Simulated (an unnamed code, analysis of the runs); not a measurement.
# Scatterers in a linear Pt chain, part 3 of 5

Wanted: T(E), conductance and thermopower of the chain with each of a few defects.

unnamed code; DFT PBE, plane waves, PAW; relaxation of a chain's period (the session's first sound run).

So far, conductance of the lead as this run defines it (G₀): step 3 (the perfect wire) 4.00.

### Step 5. Transmission

This step: DFT PBE, plane waves, PAW; transmission of a junction in a chain (unnamed code).

The cell is now read as a scatterer between two semi-infinite leads, named by two sites one period apart. The scattering states in its self-consistent potential are matched to the leads' states at each energy. One point across is taken, as for a wire in vacuum.

File input.yaml:

```yaml
crystal:
  lattice:
    - [7.5, 0.0, 0.0]
    - [0.0, 7.5, 0.0]
    - [0.0, 0.0, 30.9297103835]
  atoms:
    - { symbol: Pt, position: [0.5, 0.5, 0.0] }
    - { symbol: Pt, position: [0.5, 0.5, 0.076027747] }
    - { symbol: Pt, position: [0.5, 0.5, 0.152055493] }
    - { symbol: Pt, position: [0.5, 0.5, 0.22808324] }
    - { symbol: Pt, position: [0.5, 0.5, 0.3033881644] }
    - { symbol: Pb, position: [0.5, 0.5, 0.3827975257] }
    - { symbol: Pt, position: [0.5, 0.5, 0.4611074506] }
    - { symbol: Pt, position: [0.5, 0.5, 0.5382614468] }
    - { symbol: Pb, position: [0.5, 0.5, 0.6165875148] }
    - { symbol: Pt, position: [0.5, 0.5, 0.695889014] }
    - { symbol: Pt, position: [0.5, 0.5, 0.77191676] }
    - { symbol: Pt, position: [0.5, 0.5, 0.847944507] }
    - { symbol: Pt, position: [0.5, 0.5, 0.923972253] }
kpoints:
  mp_grid: { grid: [1, 1, 4] }
scf:
  occupations: { method: fermi_dirac, width: 0.05 }
hamiltonian:
  xc: pbe
output:
  transmission:
    e_range: [-2, 2]
    de: 0.035
    kmesh: [1, 1]
    reduced_basis: true
    leads: [[12, 0]]
  dos: { projected: true, e_range: [-4, 3] }
  write_potential: true
  write_density: true
  volumetric_format: npy
  elf: true
```

Command:

```bash
$ dft run input.yaml --threads 4 --pin off --max-ram 8192MiB --backend cpu --events-out ev --progress --plain --runs-dir out
```

Numbers of over 12 decimals in the logs are rounded to 6 here.

The log of the run:

```text
[...]
Crystal: 13 atoms, lattice volume = 1739.796 Å³
Basis set: ecut = 420 eV, 34079 PW (Γ)
Bands: 136, of which v1, the nominal top of the filled ones, is band 113 counted from 1 (112 counted from 0)
Symmetry: 8 space group operations
[...]
k-points: 3 of 4 (time reversal used)
[...]
SCF iter   1: F=—  HF=-161536.252291 eV  |F-HF|=—  |Δ(HF+E_count)|=         —  Δρ=7.68e-3  dr2=1.70e0  ethr=1.77e-3  ⟨swp⟩=9.0  Hψ=1823  notcnv=0  defer=6
[...]
SCF iter  15: F=-161536.119751 eV  HF=-161536.119751 eV  |F-HF|=5.75e-8  |Δ(HF+E_count)|=   3.80e-8  Δρ=8.36e-7  dr2=6.54e-8  ethr=4.42e-11  ⟨swp⟩=14.7  Hψ=1826  notcnv=0
SCF 1 converged in 15 iterations: F = -161536.119751 eV  dr2 = 6.54e-8
[...]
transmission: 39 of 234 steps passed
transmission: 78 of 234 steps passed
[...]
transmission: 234 of 234 steps passed
WARN: The output density's exchange-correlation potential varies sharply where the density is thin. Do not read a vacuum level from v_tot or v_xc, or from such a field of the output density. On a cell that repeats whose density bears no net charge and no dipole along the vacuum's axis use v_es (v_loc + v_h of the components); under efield.dipole_correction with no amplitude use v_es + v_field, which holds any externa [...]
SCF converged after 15 iterations
Free energy (F): -161536.119751 eV
[...]
Internal energy: -161535.868522 eV  (E = F + TS)
E sigma→0 (E₀):  -161535.994137 eV
Entropy (-TS):   -0.251229 eV (-19.325 meV/atom)
Fermi energy:    -2.426900 eV
[...]
--- Band table (eV) ---
  k-point 0: bands = [... 109 lower, -2.6798, -2.6761, -2.5203, -2.4931, -2.4931, -2.4161, -2.1940, -1.8235, ... 19 higher]
  k-point 1: bands = [... 109 lower, -2.6763, -2.6761, -2.4958, -2.4160, -2.4150, -2.4150, -2.1942, -1.8726, ... 19 higher]
  k-point 2: bands = [... 109 lower, -2.6761, -2.5941, -2.4202, -2.3459, -2.3459, -2.3144, -2.2536, -2.1870, ... 19 higher]
--- Transmission ---
  basis      : 497 plane waves across, 39 finite elements along
  points     : 1, standing for a mesh of 1 x 1
[...]
crystal 0  : Pt1, at the sites [12, 0], period 2.3515 Å, over 18.81 Å; its Hamiltonian steps by up to 25.4 meV: too much for a lead, lay more layers or, if its atoms are ordered, name the step of that order
[...]
filled         : 39.4 meV over the level at which it is neutral
    channels       : 4.000000e0 a spin
[...]
junction   : crystal 0 to crystal 0, -0.48 to 28.10 Å
    transmission   : 1.298031e0 a spin
    error estimate : 2.424203e-4 a spin from the reduction of the transverse basis, at the most 1.775180e-3 at -0.705000 eV
    conductance    : 1.7207e14 S/m² at 300 K (1.7160e14 on every other energy)
    error estimate : 0.3 % from the energy spacing and 0.0 % from band edges of the leads and from resonances (wavevectors taken as independent; lower de), 0.0 % from the reduction of the transverse basis, 7.8 % from the steps of its leads' Hamiltonians or their offsets (lay more layers), 7.9 % from the distance to neutral
    resistance     : 3.9966e-3 Ω µm² beyond half of each lead's own
```

It took 71 s on 4 threads of Arm Neoverse V1, shared host; peak memory 2.8 GiB.

Numbers from this step:

| Item | Value |
| --- | --- |
| energy at zero smearing | -161535.9941 eV |
| transmission at the energy nearest the Fermi level, one spin | 1.298 |
| step of the lead's Hamiltonian | 25.4 meV |
| conductance of the junction | 1.249 G₀ |

Transmission, one spin against energy, zero at the Fermi level:

```
energy (eV)  transmission, one spin
     -2.000                   0.952
     -1.790                    1.03
     -1.615                    1.07
     -1.405                    1.12
     -1.370                    1.13
     -1.195                   0.892
     -0.985                    1.42
     -0.845                    2.39
     -0.810                    2.38
     -0.600                    1.60
     -0.390                    1.24
     -0.215                    1.01
     -0.005                    1.30
      0.205                    1.20
      0.415                    1.14
      0.590                    1.10
      0.800                    1.02
      1.010                   0.972
      1.185                   0.934
      1.395                   0.867
      1.605                   0.785
      1.815                   0.694
```

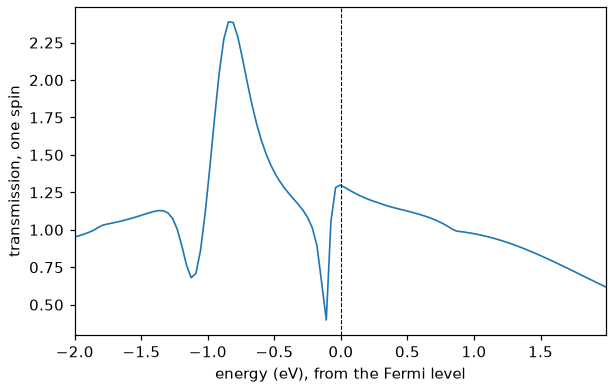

Transmission, one spin, plotted against energy.

The open channels of the lead, one spin by energy, zero at the Fermi level:

```
energy (eV)  open channels of the lead, one spin
    -2.0000                                    3
    -1.7550                                    4
    -1.5100                                    6
    -1.2650                                    6
    -0.9850                                    6
    -0.7400                                    6
    -0.4950                                    4
    -0.2500                                    4
    -0.0050                                    4
     0.2400                                    4
     0.4850                                    3
     0.7650                                    3
     1.0100                                    1
     1.2550                                    1
     1.5000                                    1
     1.7450                                    1
```

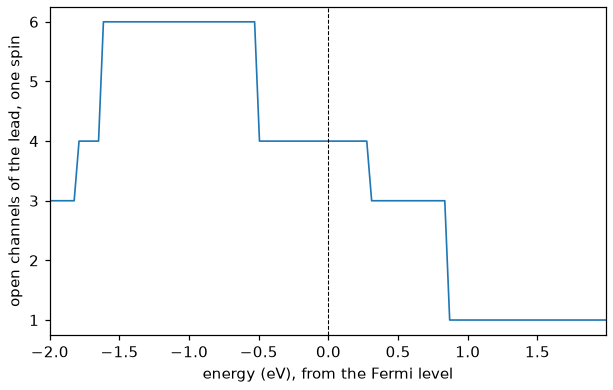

Open channels of the lead, one spin, plotted against energy.

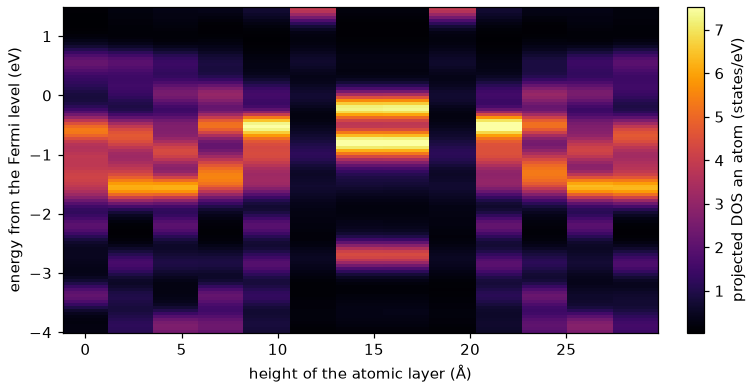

Projected DOS an atom over height of the atomic layer and energy from the Fermi level. Layers: Pt Pt Pt Pt Pt Pb Pt Pt Pb Pt Pt Pt Pt (hydrogen named only where alone); broadened by a Gaussian of 0.15 eV, since few k-points sample the long cell.

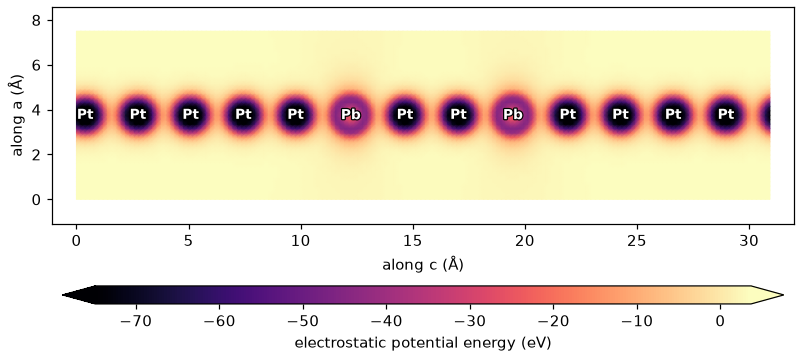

Electrostatic potential energy in the ca plane at fractional y = 0.500, with atoms of Pt and Pb within 0.2 Å of it. With pseudopotentials it is smooth inside the atoms' cores, unlike the true potential.

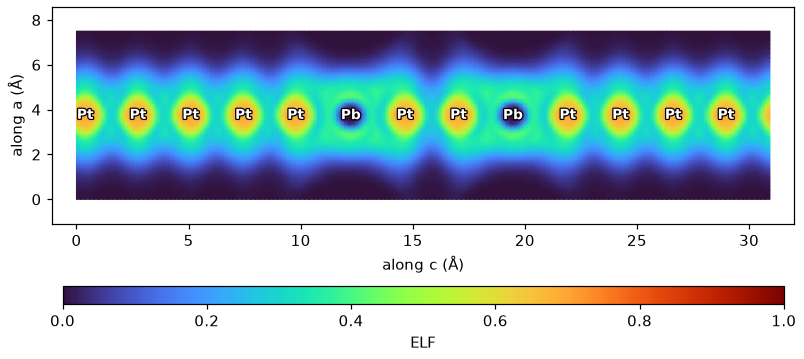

ELF in the ca plane at fractional y = 0.500, with atoms of Pt and Pb within 0.2 Å of it. It is the smooth field of the valence electrons, not physical close to the nuclei.

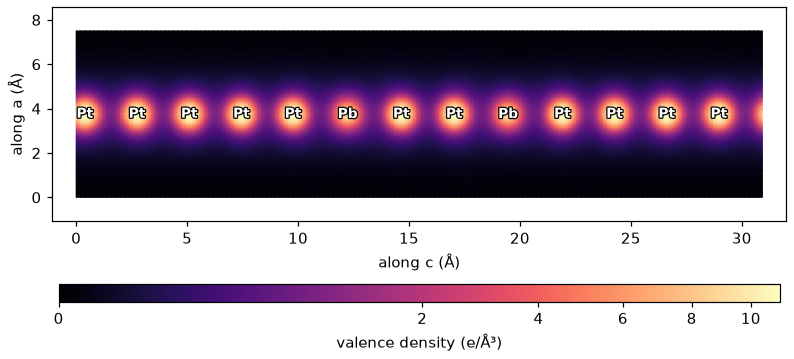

Valence density in the ca plane at fractional y = 0.500, with atoms of Pt and Pb within 0.2 Å of it. It is the smooth field of the valence electrons, not physical close to the nuclei. The colour scale is stretched toward low values.

By hand: the program gives 1.7207 × 10^14 S/m² over the cell's cross-section of 56.25 Å² = 5.625 × 10^-19 m², so one cell conducts 9.679 × 10^-5 S. Divided by G0 = 2e²/h = 7.748 × 10^-5 S this is 1.25 G0, a resistance of 10.3 kΩ.

The conductance is 1.25 G₀, with 4 channels a spin open in the lead. The lead's Hamiltonian steps by 25.4 meV, which the program calls too much for a lead. The largest term of the program's error estimate is 8 %.

### Step 6. Conductance and thermopower from T(E)

This step: Landauer integrals over the computed T(E), interpolated linearly between its energies (analysis of the runs above).

Conductance and thermopower are moments of T(E) over the thermal window; sliding the window along E stands for a gate that leaves T(E) rigid.

This step gave:

| Property | Result |
| --- | --- |
| conductance at 300 K, interpolated from T(E) | 1.244 G₀ |
| thermopower at 300 K | -9.076 μV/K |
| Lorenz number over L0 | 0.8788 |

T(E) held rigid; rough near sharp steps of T(E). The conductance at 300 K by shift of the leads' level:

```
shift of the leads' level (eV)  conductance at 300 K (G₀)
                          -1.6                       1.07
                          -1.4                       1.12
                          -1.2                      0.902
                          -1.0                       1.31
                          -0.8                       2.29
                          -0.6                       1.62
                          -0.4                       1.26
                          -0.2                      0.925
                           0.0                       1.24
                           0.2                       1.21
                           0.4                       1.15
                           0.6                       1.10
                           0.8                       1.02
                           1.0                      0.973
                           1.2                      0.929
                           1.4                      0.865
                           1.6                      0.787
```

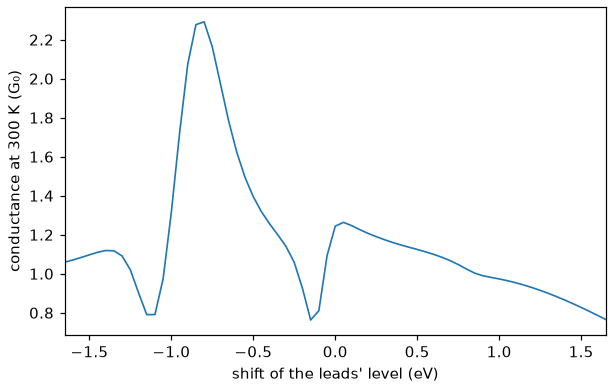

Conductance at 300 K, plotted against shift of the leads' level.

T(E) held rigid; rough near sharp steps of T(E). The thermopower at 300 K by shift of the leads' level:

```
shift of the leads' level (eV)  thermopower at 300 K (μV/K)
                         -1.50                        -1.75
                         -1.25                         13.4
                         -1.00                        -41.5
                         -0.75                         10.9
                         -0.50                         9.21
                         -0.25                         14.4
                          0.00                        -9.08
                          0.25                         1.99
                          0.50                         1.53
                          0.75                         3.00
                          1.00                         1.29
                          1.25                         2.39
                          1.50                         3.49
```

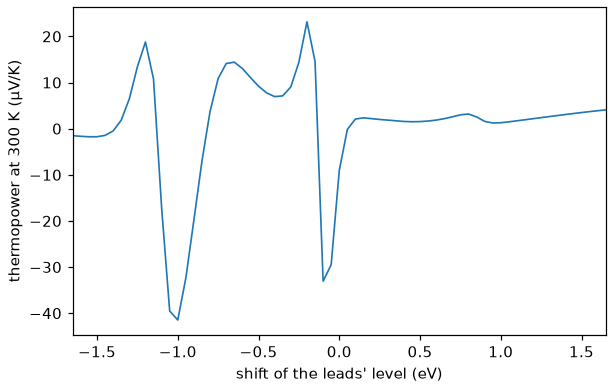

Thermopower at 300 K, plotted against shift of the leads' level.

The two levels move by half the bias each and T(E) is held rigid. Current from the zero-bias T(E) against bias:

```
bias (V)  current from the zero-bias T(E) (μA)
   0.000                                     0
   0.100                                  9.47
   0.200                                  18.0
   0.300                                  25.7
   0.400                                  33.7
   0.500                                  42.2
   0.600                                  51.1
   0.700                                  60.1
   0.800                                  69.3
   0.900                                  78.7
   1.000                                  88.4
   1.100                                  98.3
   1.200                                   109
   1.300                                   119
   1.400                                   131
   1.500                                   143
   1.600                                   156
   1.700                                   168
   1.800                                   181
   1.900                                   192
   2.000                                   202
```

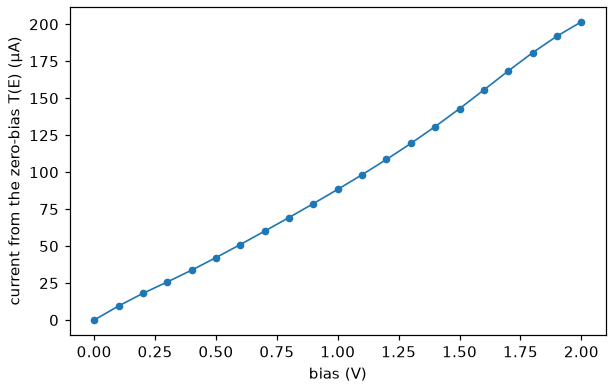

Current from the zero-bias T(E) against bias.

By hand, Mott's formula: S = −(π²k²T/3e) d ln T/dE, and π²k²T/3e = 7.33 μV/K × eV at 300 K. The computed T is 1.06 at -0.075 eV and 1.26 at +0.065 eV, so d ln T/dE ≈ 1.29 per eV and S ≈ -9.43 μV/K, against -9.08 from the integrals.

The thermopower is -9.08 μV/K. The Lorenz ratio is 0.88, where the Wiedemann-Franz law gives 1. Moving the level by up to 0.1 eV either way gives -33 to 2.1 μV/K.

### Step 7. Transmission

This step: DFT PBE, plane waves, PAW; transmission of a junction in a chain (unnamed code).

System of this step: linear Pt chain, one atom moved sideways, not relaxed. The cell holds 13 atoms: 13 Pt. Its edges and angles: a = 7.500 Å, b = 7.500 Å, c = 30.570 Å, α = 90.0°, β = 90.0°, γ = 90.0°. Regions: held atoms, 8 atoms (8 Pt); free atoms, 5 atoms (5 Pt). Vacuum lies along a and b. The structure's axis is c.

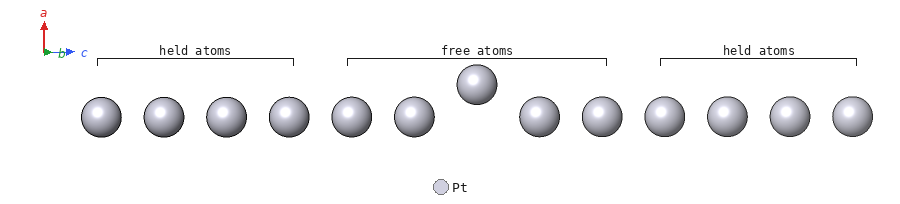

The cell of this step (platinum light grey).

The transmission is computed for this geometry in the same way.

File input.yaml:

```yaml
crystal:
  lattice:
    - [7.5, 0.0, 0.0]
    - [0.0, 7.5, 0.0]
    - [0.0, 0.0, 30.5697103835]
  atoms:
    - { symbol: Pt, position: [0.5, 0.5, 0.0] }
    - { symbol: Pt, position: [0.5, 0.5, 0.076923077] }
    - { symbol: Pt, position: [0.5, 0.5, 0.153846154] }
    - { symbol: Pt, position: [0.5, 0.5, 0.230769231] }
    - { symbol: Pt, position: [0.5, 0.5, 0.307692308] }
    - { symbol: Pt, position: [0.5, 0.5, 0.384615385] }
    - { symbol: Pt, position: [0.66, 0.5, 0.461538462] }
    - { symbol: Pt, position: [0.5, 0.5, 0.538461538] }
    - { symbol: Pt, position: [0.5, 0.5, 0.615384615] }
    - { symbol: Pt, position: [0.5, 0.5, 0.692307692] }
    - { symbol: Pt, position: [0.5, 0.5, 0.769230769] }
    - { symbol: Pt, position: [0.5, 0.5, 0.846153846] }
    - { symbol: Pt, position: [0.5, 0.5, 0.923076923] }
kpoints:
  mp_grid: { grid: [1, 1, 4] }
scf:
  occupations: { method: fermi_dirac, width: 0.05 }
hamiltonian:
  xc: pbe
output:
  transmission:
    e_range: [-2, 2]
    de: 0.035
    kmesh: [1, 1]
    reduced_basis: true
    leads: [[12, 0]]
  dos: { projected: true, e_range: [-4, 3] }
  write_potential: true
  write_density: true
  volumetric_format: npy
```

The log of the run:

```text
[...]
Crystal: 13 atoms, lattice volume = 1719.546 Å³
Basis set: ecut = 420 eV, 33703 PW (Γ)
Bands: 141, of which v1, the nominal top of the filled ones, is band 117 counted from 1 (116 counted from 0)
Symmetry: 4 space group operations
[...]
k-points: 3 of 4
[...]
SCF iter   1: F=—  HF=-162765.298764 eV  |F-HF|=—  |Δ(HF+E_count)|=         —  Δρ=1.03e-2  dr2=1.51e1  ethr=1.77e-3  ⟨swp⟩=6.3  Hψ=1584  notcnv=0  defer=11
[...]
SCF iter  12: F=-162765.172126 eV  HF=-162765.172126 eV  |F-HF|=3.32e-8  |Δ(HF+E_count)|=   4.77e-9  Δρ=1.09e-6  dr2=4.43e-8  ethr=4.27e-11  ⟨swp⟩=14.0  Hψ=1175  notcnv=0
SCF 1 converged in 12 iterations: F = -162765.172126 eV  dr2 = 4.43e-8
[...]
transmission: 38 of 228 steps passed
transmission: 76 of 228 steps passed
[...]
transmission: 228 of 228 steps passed
[...]
SCF converged after 12 iterations
Free energy (F): -162765.172126 eV
[...]
Internal energy: -162764.975086 eV  (E = F + TS)
E sigma→0 (E₀):  -162765.073606 eV
Entropy (-TS):   -0.197040 eV (-15.157 meV/atom)
Fermi energy:    -2.789044 eV
[...]
--- Band table (eV) ---
  k-point 0: bands = [... 113 lower, -3.1283, -3.0475, -2.9395, -2.7912, -2.6843, -2.6676, -2.5873, -2.5163, ... 20 higher]
  k-point 1: bands = [... 113 lower, -3.0984, -3.0806, -2.9166, -2.7987, -2.7330, -2.7039, -2.6473, -2.5107, ... 20 higher]
  k-point 2: bands = [... 113 lower, -3.1118, -3.0315, -2.9718, -2.8681, -2.8027, -2.6461, -2.6432, -2.5108, ... 20 higher]
--- Transmission ---
  basis      : 497 plane waves across, 38 finite elements along
  points     : 1, standing for a mesh of 1 x 1
[...]
filled         : 12.2 meV over the level at which it is neutral
    channels       : 4.000000e0 a spin
[...]
junction   : crystal 0 to crystal 0, -0.48 to 27.74 Å
    transmission   : 1.670897e0 a spin
[...]
conductance    : 2.2886e14 S/m² at 300 K (2.2872e14 on every other energy)
[...]
resistance     : 2.5545e-3 Ω µm² beyond half of each lead's own
```

Wall time 64 s (4 threads); peak memory 2.8 GiB.

This step gave:

| Property | Result |
| --- | --- |
| energy at zero smearing | -162765.0736 eV |
| transmission at the energy nearest the Fermi level, one spin | 1.671 |
| step of the lead's Hamiltonian | 30.9 meV |
| conductance of the junction | 1.661 G₀ |

Table of transmission, one spin by energy, zero at the Fermi level:

```
energy (eV)  transmission, one spin
    -2.0000                    1.15
    -1.7550                    1.74
    -1.5100                    2.26
    -1.2650                    2.75
    -0.9850                    3.03
    -0.7400                    3.08
    -0.6350                    3.55
    -0.4950                    2.58
    -0.3900                    2.76
    -0.2500                    2.09
    -0.0050                    1.67
     0.2400                    1.34
     0.4850                    1.16
     0.7650                    1.05
     1.0100                   0.968
     1.2550                   0.885
     1.5000                   0.808
     1.7450                   0.735
```

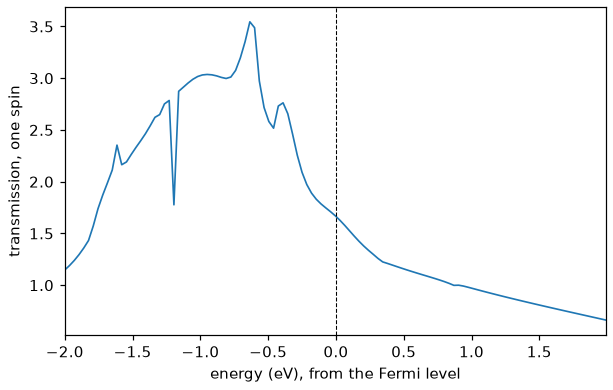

Transmission, one spin, plotted against energy.

Table of open channels of the lead, one spin by energy, zero at the Fermi level:

```
energy (eV)  open channels of the lead, one spin
    -2.0000                                    3
    -1.7550                                    4
    -1.5100                                    6
    -1.2650                                    6
    -0.9850                                    6
    -0.7400                                    6
    -0.4950                                    6
    -0.2500                                    4
    -0.0050                                    4
     0.2400                                    4
     0.4850                                    3
     0.7650                                    3
     1.0100                                    1
     1.2550                                    1
     1.5000                                    1
     1.7450                                    1
```

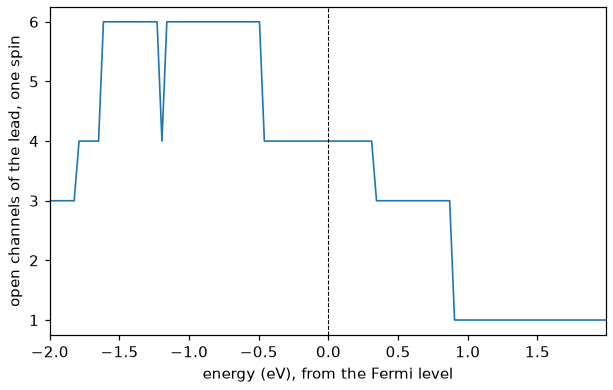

Open channels of the lead, one spin against energy.

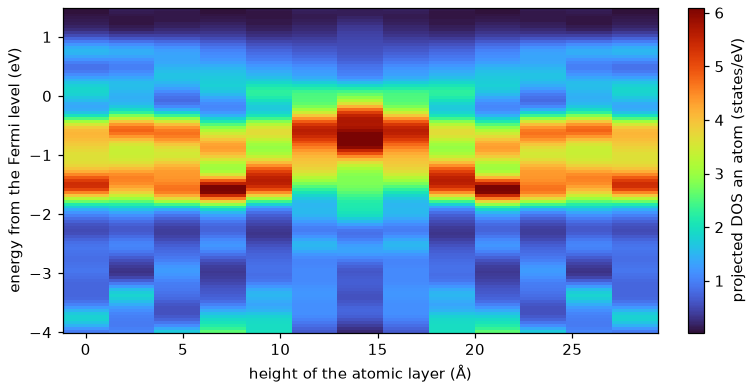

Projected DOS an atom over height of the atomic layer and energy from the Fermi level. Layers: Pt Pt Pt Pt Pt Pt Pt Pt Pt Pt Pt Pt Pt (hydrogen named only where alone); broadened by a Gaussian of 0.15 eV, since few k-points sample the long cell.

The conductance is 1.66 G₀, with 4 channels a spin open in the lead. The lead's Hamiltonian steps by 30.9 meV, which the program calls too much for a lead.

[end of part 3 of 5]

[Logs are printed without paths, hosts, clocks, repeated set-up lines and the standing remarks that a program may print on its own settings, such as how far it seeks lower states.]

[Hosts, paths, dates, database ids (printed as entryN), source tags and the programs' standing remarks are cut or masked in the printed files.]
